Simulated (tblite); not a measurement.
**Run report: C4H11Ge (charge −1), saddle-point search**

The run: saddle-point search of C4H11Ge, charge −1. Method and program: GFN2-xTB saddle search (eigenvector following) and harmonic vibrations, gas phase (tblite 0.8.0).

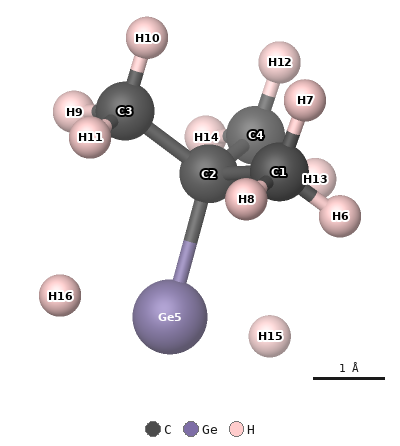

**Figure 1.** The input geometry (ball-and-stick view, seen at a tilt; atoms are numbered from 1 in the order of the input). Sticks mark near contacts.

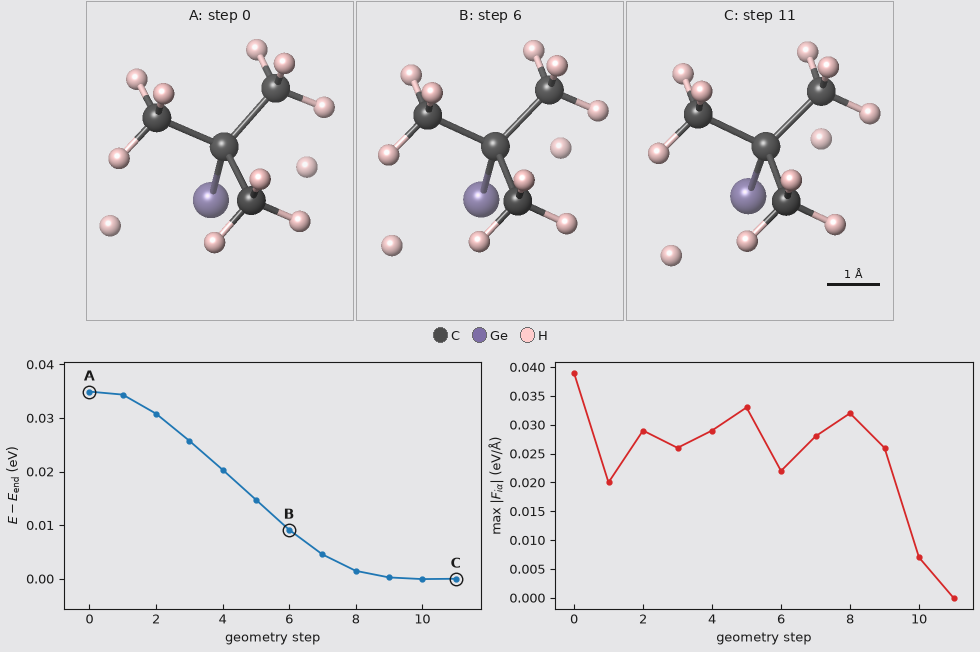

**Figure 2.** Frames of the saddle-point search (ball-and-stick view, seen at a tilt) above the curves, on which the letters mark them (steps are counted from 0).

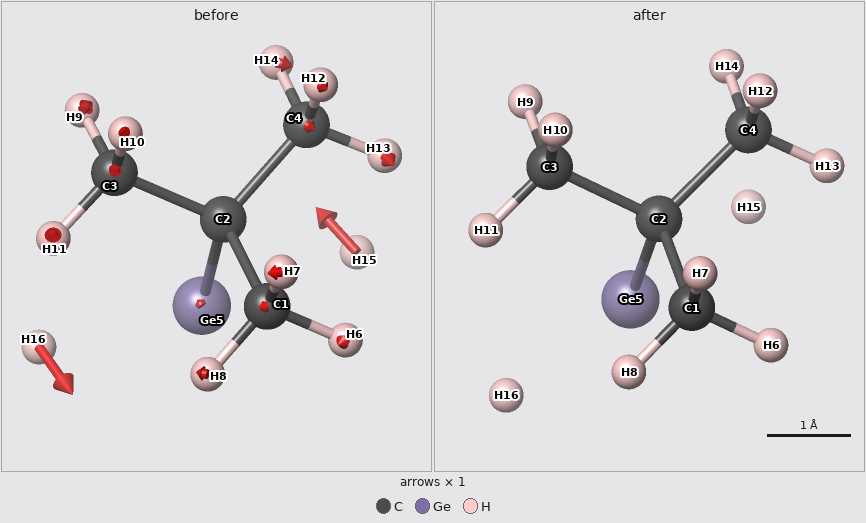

**Figure 3.** Before (left) and after (right) the saddle-point search, at one scale (ball-and-stick view, seen at a tilt). The red arrows give the displacements, at true length. The atom that moves furthest after the best rigid fit is H16 (0.84 Å). Largest moves by element: H 0.84 Å, C 0.14 Å, Ge 0.10 Å. Distances before and after: C2–Ge5 2.113 → 2.104 Å. Among the angles that change: C3–C2–Ge5 112.2° → 107.3°, C1–C2–Ge5 104.7° → 107.3°. After 11 geometry steps the energy has fallen by 0.035 eV. The largest force component goes from 0.039 to under 0.0001 eV/Å. (Atoms are counted from 1 in the order of the input.)

These pictures come from the run below.

The input:
```
{"job": {"xc": "GFN2-xTB", "basis": "xTB", "kind": "saddle"}, "charge": -1, "multiplicity": 1}
C     -0.045221    -0.099730     1.486267
C      0.052718    -0.005432    -0.035155
C     -0.914249    -1.001229    -0.664887
C     -0.339720     1.397559    -0.482571
Ge     2.067842    -0.466542    -0.470989
H      0.640079     0.614623     1.948390
H     -1.059043     0.112218     1.846970
H      0.234059    -1.103680     1.811814
H     -0.854082    -0.944924    -1.753404
H     -1.951702    -0.799105    -0.367561
H     -0.647654    -2.011013    -0.370574
H     -1.368429     1.642313    -0.185910
H      0.338924     2.128620    -0.055054
H     -0.268864     1.476504    -1.568489
H      2.546961     1.567388    -0.534296
H      1.568382    -2.507570    -0.604551
```

The first line tells a small driver script what to run in tblite; the rest is the geometry in Å.

Launched with:
```bash
OMP_NUM_THREADS=1 python <driver script> task.json out
```

Output:
```
step      E/eV     max force
  0    -442.37734   0.0444
  1    -442.37790   0.0223
  2    -442.38145   0.0336
  3    -442.38651   0.0355
  4    -442.39192   0.0361
  5    -442.39751   0.0401
  6    -442.40313   0.0295
  7    -442.40773   0.0323
  8    -442.41079   0.0374
  9    -442.41202   0.0349
 10    -442.41233   0.0100
 11    -442.41227   0.0000
lowest wavenumbers (cm-1): -347.2 116.4 208.6 214.3 230.2 251.9
```

Trajectory as extended XYZ (Å, eV, eV/Å), 12 frames, from step=0 to step=11:
```
16
Properties=species:S:1:pos:R:3:forces:R:3 step=0 energy=-442.37734
C    -0.0452   -0.0997    1.4863    0.0110  -0.0040  -0.0050
C     0.0527   -0.0054   -0.0352    0.0010   0.0010   0.0000
C    -0.9142   -1.0012   -0.6649   -0.0100   0.0180  -0.0170
C    -0.3397    1.3976   -0.4826   -0.0190  -0.0110  -0.0160
Ge    2.0678   -0.4665   -0.4710   -0.0120   0.0040  -0.0380
H     0.6401    0.6146    1.9484    0.0030  -0.0030  -0.0050
H    -1.0590    0.1122    1.8470    0.0000  -0.0010  -0.0040
H     0.2341   -1.1037    1.8118    0.0040   0.0010  -0.0060
H    -0.8541   -0.9449   -1.7534   -0.0060  -0.0010   0.0050
H    -1.9517   -0.7991   -0.3676    0.0030  -0.0050   0.0030
H    -0.6477   -2.0110   -0.3706    0.0080  -0.0130  -0.0010
H    -1.3684    1.6423   -0.1859    0.0060   0.0020   0.0040
H     0.3389    2.1286   -0.0551    0.0130   0.0090   0.0050
H    -0.2689    1.4765   -1.5685   -0.0040   0.0060   0.0070
H     2.5470    1.5674   -0.5343    0.0060   0.0170   0.0280
H     1.5684   -2.5076   -0.6046   -0.0030  -0.0210   0.0390
16
Properties=species:S:1:pos:R:3:forces:R:3 step=1 energy=-442.37790
C    -0.0520   -0.1096    1.4851    0.0020  -0.0020  -0.0010
C     0.0532   -0.0013   -0.0352    0.0020  -0.0030   0.0020
C    -0.9088   -0.9945   -0.6768   -0.0020   0.0010  -0.0080
C    -0.3393    1.4049   -0.4717   -0.0030  -0.0020  -0.0030
Ge    2.0752   -0.4669   -0.4335   -0.0110   0.0160  -0.0110
H     0.6287    0.6029    1.9580   -0.0020  -0.0040  -0.0010
H    -1.0682    0.0956    1.8430    0.0000  -0.0030  -0.0020
H     0.2299   -1.1155    1.8012    0.0010   0.0000  -0.0030
H    -0.8588   -0.9180   -1.7647   -0.0020   0.0010   0.0080
H    -1.9457   -0.8087   -0.3670    0.0070  -0.0030  -0.0030
H    -0.6287   -2.0067   -0.4018    0.0000   0.0050  -0.0040
H    -1.3649    1.6503   -0.1650    0.0030   0.0000   0.0020
H     0.3443    2.1329   -0.0453    0.0020   0.0020   0.0030
H    -0.2763    1.4908   -1.5571    0.0000   0.0030   0.0050
H     2.5423    1.5612   -0.6340   -0.0010  -0.0180  -0.0030
H     1.5692   -2.5173   -0.5353    0.0040   0.0050   0.0200
16
Properties=species:S:1:pos:R:3:forces:R:3 step=2 energy=-442.38145
C    -0.0566   -0.1213    1.4846    0.0020  -0.0020   0.0010
C     0.0544    0.0034   -0.0342   -0.0030  -0.0010   0.0050
C    -0.9027   -0.9865   -0.6886    0.0020   0.0020  -0.0070
C    -0.3394    1.4131   -0.4582    0.0010  -0.0010  -0.0010
Ge    2.0761   -0.4622   -0.4284   -0.0040   0.0120  -0.0010
H     0.6185    0.5894    1.9691   -0.0050  -0.0080  -0.0020
H    -1.0752    0.0753    1.8405    0.0020  -0.0040  -0.0030
H     0.2292   -1.1293    1.7894    0.0000   0.0020  -0.0040
H    -0.8536   -0.8968   -1.7756    0.0000   0.0040   0.0040
H    -1.9404   -0.8103   -0.3767    0.0040  -0.0010  -0.0040
H    -0.6165   -1.9998   -0.4244    0.0020   0.0040  -0.0030
H    -1.3662    1.6537   -0.1518    0.0010   0.0000   0.0030
H     0.3413    2.1394   -0.0234    0.0010   0.0010   0.0060
H    -0.2730    1.5094   -1.5422    0.0010   0.0030   0.0050
H     2.5345    1.5482   -0.7328   -0.0080  -0.0290  -0.0150
H     1.5697   -2.5257   -0.4473    0.0040   0.0180   0.0170
16
Properties=species:S:1:pos:R:3:forces:R:3 step=3 energy=-442.38651
C    -0.0590   -0.1336    1.4826    0.0010  -0.0030   0.0010
C     0.0558    0.0084   -0.0342   -0.0030   0.0020   0.0060
C    -0.8963   -0.9780   -0.7013    0.0040   0.0030  -0.0070
C    -0.3396    1.4216   -0.4447    0.0020   0.0020  -0.0010
Ge    2.0756   -0.4565   -0.4331   -0.0050  -0.0020   0.0030
H     0.6107    0.5748    1.9783   -0.0050  -0.0090  -0.0010
H    -1.0797    0.0538    1.8376    0.0020  -0.0060  -0.0040
H     0.2315   -1.1435    1.7749    0.0000   0.0040  -0.0060
H    -0.8474   -0.8760   -1.7873    0.0010   0.0050   0.0030
H    -1.9350   -0.8107   -0.3879    0.0050  -0.0010  -0.0040
H    -0.6044   -1.9922   -0.4465    0.0030   0.0040  -0.0040
H    -1.3683    1.6564   -0.1398    0.0020   0.0000   0.0020
H     0.3368    2.1460    0.0008   -0.0010  -0.0010   0.0060
H    -0.2683    1.5298   -1.5270    0.0000   0.0040   0.0090
H     2.5205    1.5301   -0.8249   -0.0100  -0.0260  -0.0220
H     1.5672   -2.5304   -0.3474    0.0050   0.0240   0.0180
16
Properties=species:S:1:pos:R:3:forces:R:3 step=4 energy=-442.39192
C    -0.0600   -0.1455    1.4797    0.0000  -0.0040   0.0010
C     0.0572    0.0129   -0.0351   -0.0020   0.0050   0.0060
C    -0.8906   -0.9701   -0.7134    0.0050   0.0030  -0.0070
C    -0.3398    1.4294   -0.4322    0.0020   0.0030   0.0000
Ge    2.0733   -0.4528   -0.4442   -0.0090  -0.0120   0.0010
H     0.6052    0.5606    1.9851   -0.0050  -0.0090   0.0000
H    -1.0823    0.0335    1.8343    0.0020  -0.0060  -0.0040
H     0.2351   -1.1569    1.7599    0.0000   0.0040  -0.0070
H    -0.8413   -0.8574   -1.7986    0.0020   0.0050   0.0020
H    -1.9300   -0.8106   -0.3995    0.0050  -0.0010  -0.0040
H    -0.5939   -1.9849   -0.4665    0.0030   0.0030  -0.0050
H    -1.3701    1.6589   -0.1284    0.0020   0.0000   0.0020
H     0.3330    2.1512    0.0236   -0.0030  -0.0020   0.0060
H    -0.2642    1.5492   -1.5129    0.0000   0.0040   0.0100
H     2.5049    1.5124   -0.9044   -0.0090  -0.0250  -0.0220
H     1.5635   -2.5298   -0.2475    0.0080   0.0290   0.0200
16
Properties=species:S:1:pos:R:3:forces:R:3 step=5 energy=-442.39751
C    -0.0609   -0.1571    1.4767   -0.0010  -0.0030   0.0010
C     0.0587    0.0170   -0.0360   -0.0010   0.0060   0.0060
C    -0.8848   -0.9627   -0.7254    0.0050   0.0030  -0.0060
C    -0.3396    1.4368   -0.4198    0.0020   0.0030   0.0000
Ge    2.0697   -0.4517   -0.4589   -0.0130  -0.0150  -0.0020
H     0.5998    0.5467    1.9913   -0.0050  -0.0080   0.0000
H    -1.0848    0.0135    1.8307    0.0020  -0.0060  -0.0040
H     0.2388   -1.1698    1.7449    0.0000   0.0040  -0.0070
H    -0.8348   -0.8397   -1.8096    0.0020   0.0050   0.0010
H    -1.9253   -0.8105   -0.4115    0.0040   0.0000  -0.0040
H    -0.5839   -1.9780   -0.4856    0.0030   0.0030  -0.0050
H    -1.3712    1.6613   -0.1167    0.0020   0.0000   0.0020
H     0.3299    2.1556    0.0462   -0.0030  -0.0020   0.0060
H    -0.2602    1.5682   -1.4986    0.0000   0.0040   0.0110
H     2.4886    1.4940   -0.9798   -0.0090  -0.0270  -0.0190
H     1.5599   -2.5237   -0.1477    0.0110   0.0330   0.0200
16
Properties=species:S:1:pos:R:3:forces:R:3 step=6 energy=-442.40313
C    -0.0630   -0.1686    1.4743   -0.0010  -0.0020   0.0000
C     0.0601    0.0205   -0.0360    0.0000   0.0030   0.0030
C    -0.8790   -0.9553   -0.7372    0.0030   0.0030  -0.0040
C    -0.3383    1.4436   -0.4064    0.0010   0.0030   0.0010
Ge    2.0641   -0.4540   -0.4784   -0.0100  -0.0080  -0.0030
H     0.5932    0.5323    1.9983   -0.0030  -0.0060   0.0000
H    -1.0886   -0.0056    1.8264    0.0010  -0.0050  -0.0020
H     0.2405   -1.1825    1.7313    0.0000   0.0020  -0.0050
H    -0.8262   -0.8227   -1.8203    0.0020   0.0040   0.0000
H    -1.9207   -0.8096   -0.4251    0.0030   0.0000  -0.0040
H    -0.5752   -1.9715   -0.5034    0.0030   0.0020  -0.0040
H    -1.3712    1.6637   -0.1047    0.0020   0.0010   0.0020
H     0.3281    2.1585    0.0705   -0.0020  -0.0010   0.0060
H    -0.2543    1.5871   -1.4831    0.0000   0.0040   0.0080
H     2.4695    1.4727   -1.0575   -0.0070  -0.0200  -0.0160
H     1.5610   -2.5087   -0.0489    0.0080   0.0220   0.0180
16
Properties=species:S:1:pos:R:3:forces:R:3 step=7 energy=-442.40773
C    -0.0654   -0.1800    1.4720   -0.0020   0.0000   0.0010
C     0.0616    0.0242   -0.0357    0.0010   0.0040   0.0040
C    -0.8728   -0.9478   -0.7490    0.0030   0.0040  -0.0030
C    -0.3370    1.4507   -0.3926    0.0020   0.0030   0.0000
Ge    2.0581   -0.4567   -0.4989   -0.0150  -0.0090  -0.0010
H     0.5857    0.5184    2.0056   -0.0040  -0.0070  -0.0010
H    -1.0931   -0.0248    1.8219    0.0010  -0.0040  -0.0030
H     0.2421   -1.1947    1.7183   -0.0010   0.0040  -0.0040
H    -0.8165   -0.8059   -1.8310    0.0020   0.0030   0.0020
H    -1.9160   -0.8083   -0.4396    0.0040   0.0000  -0.0030
H    -0.5665   -1.9648   -0.5212    0.0020   0.0020  -0.0040
H    -1.3711    1.6664   -0.0919    0.0020   0.0010   0.0020
H     0.3264    2.1614    0.0955   -0.0030  -0.0030   0.0040
H    -0.2484    1.6065   -1.4669    0.0000   0.0030   0.0090
H     2.4493    1.4496   -1.1366   -0.0080  -0.0280  -0.0090
H     1.5637   -2.4942    0.0500    0.0140   0.0280   0.0080
16
Properties=species:S:1:pos:R:3:forces:R:3 step=8 energy=-442.41079
C    -0.0685   -0.1907    1.4699   -0.0030   0.0020   0.0000
C     0.0630    0.0274   -0.0352    0.0030   0.0050   0.0020
C    -0.8668   -0.9404   -0.7606    0.0020   0.0040  -0.0020
C    -0.3350    1.4575   -0.3783    0.0030   0.0030  -0.0020
Ge    2.0496   -0.4627   -0.5259   -0.0210  -0.0150   0.0020
H     0.5775    0.5052    2.0125   -0.0040  -0.0060  -0.0020
H    -1.0983   -0.0427    1.8167    0.0020  -0.0020  -0.0030
H     0.2426   -1.2059    1.7067   -0.0010   0.0050  -0.0020
H    -0.8058   -0.7896   -1.8415    0.0020   0.0010   0.0030
H    -1.9117   -0.8065   -0.4550    0.0030   0.0000  -0.0020
H    -0.5587   -1.9585   -0.5381    0.0010   0.0010  -0.0030
H    -1.3703    1.6692   -0.0789    0.0020   0.0000   0.0000
H     0.3254    2.1632    0.1217   -0.0030  -0.0040   0.0010
H    -0.2415    1.6262   -1.4501   -0.0010   0.0010   0.0090
H     2.4268    1.4238   -1.2118   -0.0050  -0.0270   0.0000
H     1.5719   -2.4755    0.1479    0.0190   0.0320  -0.0040
16
Properties=species:S:1:pos:R:3:forces:R:3 step=9 energy=-442.41202
C    -0.0732   -0.1999    1.4684   -0.0030   0.0030  -0.0010
C     0.0640    0.0293   -0.0339    0.0060   0.0040  -0.0020
C    -0.8623   -0.9338   -0.7707    0.0000   0.0040   0.0000
C    -0.3318    1.4629   -0.3646    0.0030   0.0030  -0.0030
Ge    2.0386   -0.4731   -0.5583   -0.0240  -0.0170   0.0030
H     0.5682    0.4934    2.0191   -0.0020  -0.0020  -0.0010
H    -1.1052   -0.0569    1.8109    0.0000   0.0000  -0.0010
H     0.2399   -1.2153    1.6989    0.0000   0.0010   0.0000
H    -0.7956   -0.7754   -1.8504    0.0000  -0.0010   0.0040
H    -1.9089   -0.8039   -0.4699    0.0010   0.0000   0.0000
H    -0.5542   -1.9534   -0.5528    0.0000   0.0000  -0.0010
H    -1.3681    1.6721   -0.0670    0.0010   0.0000  -0.0010
H     0.3263    2.1627    0.1474   -0.0030  -0.0040  -0.0020
H    -0.2327    1.6440   -1.4335   -0.0010  -0.0020   0.0060
H     2.4042    1.3988   -1.2786    0.0000  -0.0170   0.0100
H     1.5907   -2.4516    0.2352    0.0200   0.0260  -0.0120
16
Properties=species:S:1:pos:R:3:forces:R:3 step=10 energy=-442.41233
C    -0.0754   -0.2002    1.4691    0.0000   0.0010   0.0000
C     0.0637    0.0284   -0.0331    0.0020   0.0010  -0.0010
C    -0.8632   -0.9336   -0.7705    0.0000   0.0010   0.0000
C    -0.3302    1.4624   -0.3636    0.0010   0.0000  -0.0010
Ge    2.0363   -0.4766   -0.5619   -0.0060  -0.0040  -0.0070
H     0.5658    0.4928    2.0202    0.0000   0.0000   0.0000
H    -1.1077   -0.0561    1.8100   -0.0010   0.0010   0.0010
H     0.2366   -1.2155    1.7009    0.0000  -0.0030   0.0010
H    -0.7956   -0.7748   -1.8500    0.0000   0.0000   0.0010
H    -1.9099   -0.8028   -0.4705    0.0000   0.0000   0.0010
H    -0.5564   -1.9538   -0.5530    0.0000   0.0000  -0.0010
H    -1.3666    1.6728   -0.0671    0.0000   0.0000   0.0000
H     0.3281    2.1610    0.1494   -0.0010  -0.0010  -0.0010
H    -0.2296    1.6439   -1.4321    0.0000  -0.0010   0.0010
H     2.4024    1.3970   -1.2827    0.0020   0.0000   0.0060
H     1.6017   -2.4449    0.2347    0.0040   0.0040   0.0020
16
Properties=species:S:1:pos:R:3:forces:R:3 step=11 energy=-442.41227
C    -0.0769   -0.2011    1.4701    0.0000   0.0000   0.0000
C     0.0641    0.0284   -0.0317    0.0000   0.0000   0.0000
C    -0.8622   -0.9328   -0.7707    0.0000   0.0000   0.0000
C    -0.3293    1.4626   -0.3622    0.0000   0.0000   0.0000
Ge    2.0374   -0.4756   -0.5587    0.0000   0.0000   0.0000
H     0.5638    0.4912    2.0226    0.0000   0.0000   0.0000
H    -1.1096   -0.0566    1.8099    0.0000   0.0000   0.0000
H     0.2343   -1.2168    1.7018    0.0000   0.0000   0.0000
H    -0.7933   -0.7733   -1.8501    0.0000   0.0000   0.0000
H    -1.9092   -0.8017   -0.4717    0.0000   0.0000   0.0000
H    -0.5562   -1.9533   -0.5538    0.0000   0.0000   0.0000
H    -1.3662    1.6729   -0.0675    0.0000   0.0000   0.0000
H     0.3280    2.1612    0.1522    0.0000   0.0000   0.0000
H    -0.2266    1.6444   -1.4304    0.0000   0.0000   0.0000
H     2.3977    1.3937   -1.2954    0.0000   0.0000   0.0000
H     1.6045   -2.4432    0.2355    0.0000   0.0000   0.0000
```

Key numbers:

- outcome: converged
- total energy: −442.4123 eV
- point group: Cs
- hardware: 1 CPU thread, shared host
- wall time: 2.8 s
- peak memory: 0.19 GiB

Hardware: one thread of Arm Neoverse V1. The machine was shared with other jobs.
